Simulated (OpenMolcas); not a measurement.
# triplet AlH2Cl: a chain of runs

We compute a single-point energy (UHF/STO-3G), then the energy (CASSCF(2,2)/STO-3G), then the energy (CASPT2(2,2)/STO-3G), then the energy (SC-NEVPT2(2,2)/STO-3G), then the energy (MRCI(2,2)/STO-3G) of triplet AlH2Cl. 

The results are computed with OpenMolcas 26.06.

### 1 The system as given

AlH2Cl: 4 atoms, total charge 0, spin state triplet. As SMILES of the parent species, `[H][Al]([H])[Cl]`. Geometry: a GFN2-xTB relaxation, a rough one for these elements and not checked as a minimum. That shape belongs to the parent species and isn't relaxed for this state.

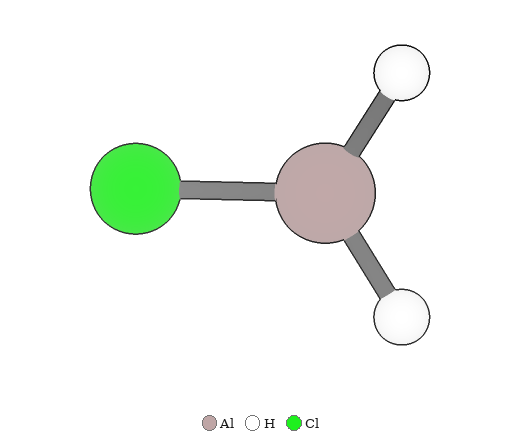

Viewed from a chosen angle; aluminium light grey, hydrogen white, chlorine green.

### 2 The energy at UHF/STO-3G (run 1)

geom.xyz reads:

```xyz
4

Al     0.049780     0.082930    -0.002200
H      1.587020     0.109500     0.013310
H     -0.651090     1.451440    -0.019500
Cl    -0.985710    -1.643880     0.008400
```

step1.inp reads:

```
&gateway
 baslib
 $CurrDir
 coord
 geom.xyz
 basis
 STO-3G
 group
 NoSym

&seward

&scf
 uhf
 spin
 3
 scramble
 0.25
 prorbitals
 1 1
```

The basis set STO-3G is read from a file made from the Basis Set Exchange's data (not shown).

Launch:

```
export MOLCAS_MEM=1860
pymolcas step1.inp > step1.log
```

Standard output, shortened:

```text
--- Start Module: gateway ---
[...]
--- Stop Module: gateway /rc=_RC_ALL_IS_WELL_ ---
--- Start Module: seward ---
[...]
      Basis functions           20
--- Stop Module: seward /rc=_RC_ALL_IS_WELL_ ---
--- Start Module: scf ---
[...]
       Convergence after  20 Iterations
[...]
::    Total SCF energy                               -694.5181643607
[...]
      Total spin, S                                     1.0120412361
[...]
      Total electronic charge=   32.000000
      Total            charge=   -0.000000
[...]
      Dipole Moment (debye):
      Origin of the operator (angstrom)=   -0.5031   -0.8391    0.0036
                   X=  2.1629E+00               Y=  3.6136E+00               Z=  4.1958E-02           Total=  4.2117E+00
      Quadrupole Moment (debye*angstrom):
[...]
--- Stop Module: scf /rc=_RC_ALL_IS_WELL_ ---
[...]
```

Run time: 1.9 s. Hardware: 1 thread of Arm Neoverse V1, shared host; peak memory 0.37 GiB.

### 3 A single-point energy at CASSCF(2,2)/STO-3G (run 2)

geom.xyz is that of step 2.

step2.input reads:

```
* AlClH2 CASSCF
&GATEWAY
BasLib=$CurrDir
Coord=geom.xyz
Basis=STO-3G
Group=NoSym
&SEWARD
&RASSCF
FileOrb=$CurrDir/step1.UnaOrb
Spin=3
Nactel=2 0 0
Inactive=15
Ras2=2
OrbListing=Nothing
```

The basis set STO-3G is read from a file made from the Basis Set Exchange's data (not shown).

Launch:

```
export MOLCAS_MEM=1860
pymolcas step2.input > step2.log
```

Standard output, shortened:

```text
--- Start Module: gateway ---
[...]
--- Stop Module: gateway /rc=_RC_ALL_IS_WELL_ ---
--- Start Module: seward ---
[...]
      Basis functions           20
--- Stop Module: seward /rc=_RC_ALL_IS_WELL_ ---
--- Start Module: rasscf ---
[...]
      Number of active orbitals                  2
[...]
      Spin quantum number                      1.0
[...]
      Active orbitals                            2
[...]
      Number of CSFs                             1
[...]
      Number of root(s) required                 1
[...]
      Convergence after 33 iterations
[...]
      printout of CI-coefficients larger than  0.05 for root  1
      energy=    -694.512983
      conf/sym  11     Coeff  Weight
             1  uu   1.00000 1.00000
      Natural orbitals and occupation numbers for root  1
      sym 1:   1.000000   1.000000
      ************************************************************************************************************************
      *                                                    Final results                                                     *
[...]
::    RASSCF root number  1 Total energy:   -694.51298343
[...]
      Total electronic charge=   32.000000
      Total            charge=   -0.000000
[...]
      Dipole Moment (debye):
      Origin of the operator (angstrom)=   -0.5031   -0.8391    0.0036
                   X=  4.5150E-01               Y=  4.6440E+00               Z=  6.6496E-03           Total=  4.6659E+00
      Quadrupole Moment (debye*angstrom):
[...]
--- Stop Module: rasscf /rc=_RC_ALL_IS_WELL_ ---
[...]
```

It took 2.2 s on 1 thread of Arm Neoverse V1, shared host; peak memory 0.37 GiB.

### 4 A single-point energy at CASPT2(2,2)/STO-3G (run 3)

geom.xyz is that of step 3.

step3.input reads:

```
>>> EXPORT MOLCAS_PRINT=2
&GATEWAY
BASLIB = $CurrDir
COORD = geom.xyz
BASIS = STO-3G
GROUP = NoSym
&SEWARD
&RASSCF
FILEORB = $CurrDir/step2.RasOrb
SPIN = 3
NACTEL = 2 0 0
INACTIVE = 15
RAS2 = 2
ORBLISTING = Nothing
&CASPT2
IMAGINARY = 0.1
FROZEN = 10
```

The basis set STO-3G is read from a file made from the Basis Set Exchange's data (not shown).

Launch:

```
export MOLCAS_MEM=1860
pymolcas step3.input > step3.log
```

Standard output, shortened:

```text
--- Start Module: gateway ---
[...]
--- Stop Module: gateway /rc=_RC_ALL_IS_WELL_ ---
[...]
      Basis functions           20
[...]
--- Start Module: rasscf ---
[...]
      Number of active orbitals                  2
[...]
      Spin quantum number                      1.0
[...]
      Active orbitals                            2
[...]
      Number of CSFs                             1
[...]
      Number of root(s) required                 1
[...]
      Convergence after  4 iterations
[...]
      printout of CI-coefficients larger than  0.05 for root  1
      energy=    -694.512983
      conf/sym  11     Coeff  Weight
             1  uu   1.00000 1.00000
      Natural orbitals and occupation numbers for root  1
      sym 1:   1.000000   1.000000
      ************************************************************************************************************************
      *                                                    Final results                                                     *
[...]
::    RASSCF root number  1 Total energy:   -694.51298343
[...]
      Total electronic charge=   32.000000
      Total            charge=   -0.000000
[...]
      Dipole Moment (debye):
      Origin of the operator (angstrom)=   -0.5031   -0.8391    0.0036
                   X=  4.5149E-01               Y=  4.6440E+00               Z=  6.6375E-03           Total=  4.6659E+00
      Quadrupole Moment (debye*angstrom):
[...]
--- Stop Module: rasscf /rc=_RC_ALL_IS_WELL_ ---
--- Start Module: caspt2 ---
[...]
 ###    WARNING: User changed nr of frozen orbitals.                         ###
 ###############################################################################
[...]
      E2 (Variational):          -0.0294951641
      Total energy:            -694.5424785933
[...]
      Reference weight:           0.98143
[...]
::    CASPT2 Root  1     Total energy:   -694.54247859
[...]
--- Stop Module: caspt2 /rc=_RC_ALL_IS_WELL_ ---
[...]
```

Wall time 1.7 s (1 thread of Arm Neoverse V1, shared host); peak memory 0.37 GiB.

(Continued in part 2 of 2.)
